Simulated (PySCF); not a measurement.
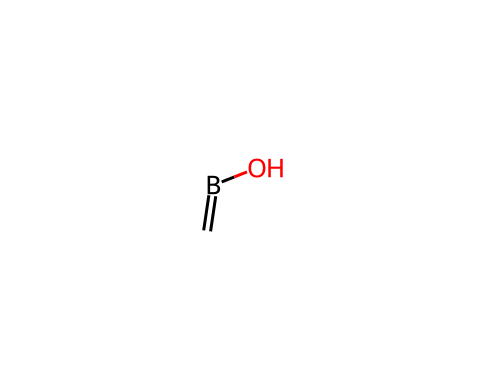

Source: calculation with PySCF.

Skeletal drawing of a molecule.

### Write the SMILES.

C=BO

### Give the formula, hydrogens included.

CH3BO.

### An optimisation with PBE0-D3(BJ)/def2-SVP gave a structure of which point group?

Cs.

Run time: the PBE0-D3(BJ)/def2-SVP geometry optimisation behind this (6 atoms in its input) took 3.9 s (wall time) on one thread (processor not recorded).
